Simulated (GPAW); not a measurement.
# W chain with one O atom in line: one junction, four ways to compute it

The conductance of a W chain with one O atom in line at zero bias, for electrons of each energy, on one geometry (GPAW), by PBE and DZP basis; PBE and SZP basis; PBE and SZ basis; LDA and DZP basis. SZ, SZP and DZP are atomic-orbital bases of growing size. The atoms stand where they were built, without relaxation. Spin–orbit coupling is left out. Both spins are treated alike.

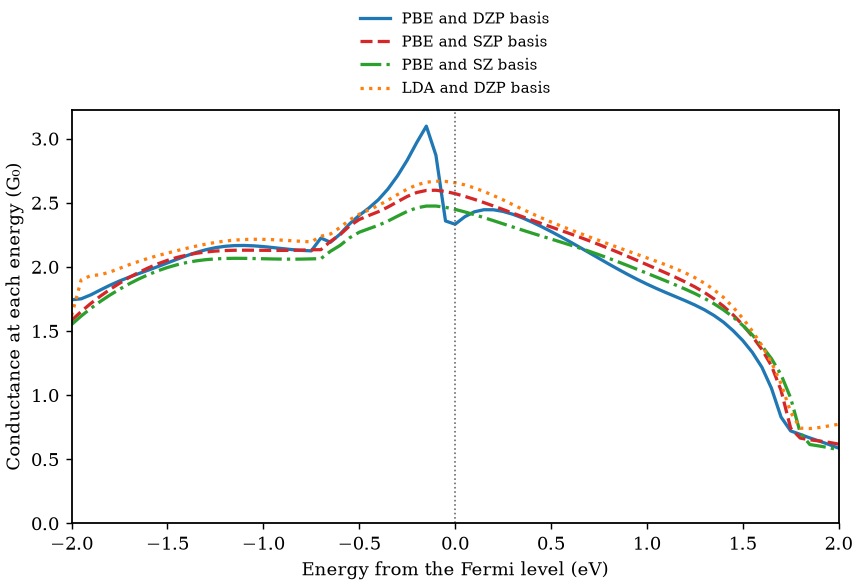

| run | conductance at the Fermi level (G₀ = 2e²/h) |
| --- | --- |
| PBE and DZP basis | 2.33 |
| PBE and SZP basis | 2.57 |
| PBE and SZ basis | 2.45 |
| LDA and DZP basis | 2.66 |

At the Fermi level the conductances lie within 14 % of each other. Over the whole window the curves differ from the first one by 0.13, 0.15 and 0.15 (root mean square). The largest difference from the first one anywhere in the window is 0.62 G₀.

Measured cost of this study's runs, whether or not they are used above (GPAW, transmission, W14O, 15 atoms, k-mesh 1×1×3, transverse mesh 1×1), all on 1 thread of Arm Neoverse V1, shared host:

| level | basis | wall time |
| --- | --- | --- |
| PBE, LCAO | dzp | 4 min |
| PBE, LCAO | szp(dzp) | 2.5 min |
| PBE, LCAO | sz(dzp) | 1.8 min |
| LDA, LCAO | dzp | 3.7 min |
